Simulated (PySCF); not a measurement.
# Single-point calculation of GeHOF₃ (charge +1)

The run: single-point calculation of GeHOF₃, charge +1, multiplicity 2. Method and program: PBE/def2-TZVPP, UKS, dispersion D4 (PySCF 2.14.0).

The geometry was optimised with PBE0-D4/def2-TZVP.

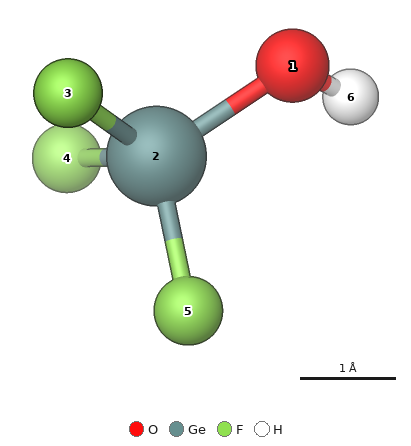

Fig. 1: The input geometry (ball-and-stick view, seen at a tilt; atoms are numbered from 1 in the order of the input). Sticks mark near contacts. Bond lengths as drawn: F–Ge 1.69 to 1.70 Å, Ge–O 1.73 Å and H–O 0.96 Å.

The input (calc.py)
```python
from pyscf import gto, dft

mol = gto.M(
    atom='''
O     -1.558164     0.547688     2.024273
Ge     0.591261    -0.282862    -0.290309
F      3.194047    -1.466586     1.151682
F     -0.552605    -2.513878    -2.308497
F      1.474992     2.217972    -2.114736
H     -3.074754     1.314102     1.379925
''',
    charge=1,
    unit='bohr',
    spin=1,
    basis='def2-tzvpp',
    verbose=3,
    max_memory=1860,
)

mf = dft.UKS(mol)
mf.xc = 'pbe'
mf.disp = 'd4'
mf.grids.level = 5
mf.conv_tol = 1e-10
mf.kernel()
if not mf.converged:
    mf = mf.newton().run(mf.mo_coeff, mf.mo_occ)

e_final = mf.e_tot
print('Final energy', e_final)
```

Command:
```bash
OMP_NUM_THREADS=1 python calc.py
```

Output
```
[file] SyntaxWarning: invalid escape sequence '\W'
  S = {(paw_set(r)[0], bool(re.search(r"spin_orbit\W+true|paw_fr", str((r.get("files") or {}).get("input") or "")) or re.search("(?i)spin.orbit\W+(value\W+)?(true|yes)|value\W+spin-orbit", json.dumps(r.get("inputs"), default=str)))) for r in records}

WARN: HOMO -0.417381569903007 >= LUMO -0.417381569903009

WARN: HOMO -0.443924020071313 >= LUMO -0.443212533230735

SCF not converged.
SCF energy = -2451.53613312315 after 50 cycles  <S^2> = 0.75251111  2S+1 = 2.0025095
converged SCF energy = -2451.53613313023  <S^2> = 0.75251136  2S+1 = 2.0025098
Final energy -2451.5361331302265
```

Key numbers

```tsv
quantity	value
outcome	converged
total energy	−2451.536133 hartree
dispersion energy	−0.003409 hartree
basis functions	186
⟨S²⟩	0.753
hardware	1 thread of Arm Neoverse V2, 24 GiB of memory available, shared host
wall time	4.3 min
peak memory	2 GiB
```

Notes

Further notes kept with the run: dipole of an ion depends on the origin.
